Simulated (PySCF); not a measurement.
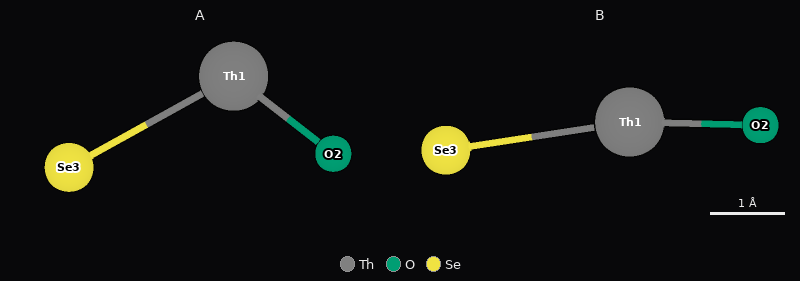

Two geometries of ThSeO, drawn at one scale. One is the start of a relaxation, the other its converged end. Style: ball-and-stick. Shown at a tilt.

The calculation used RKS PBE, Th Stuttgart RSC 1997 with ECP60, O def2-SVP, Se def2-SVP; non-relativistic Hamiltonian with scalar-relativistic core potentials; density fitting in PySCF. Settings: symmetry kept (Cs).

Which geometry has the lower energy?

Answer. Structure A is the relaxed one. The start is a saddle point found before, displaced along its imaginary mode. The largest move after the best rigid fit is that of Th1, 0.64 Å. Largest moves by element: Th 0.64 Å, O 0.54 Å, Se 0.43 Å. Among the contacts that change: Th1–Se3 2.644 → 2.599 Å, Th1–O2 1.888 → 1.871 Å. Among the angles between lasting bonds that change: O2–Th1–Se3 170.1° → 115.2°. Over 12 geometry steps the energy falls by 9.17 kcal/mol. The largest force component goes from 0.75 to 0.0039 eV/Å. The run took 50 s on 4 threads of Arm Neoverse V2, on a shared host, peak memory 0.93 GiB.
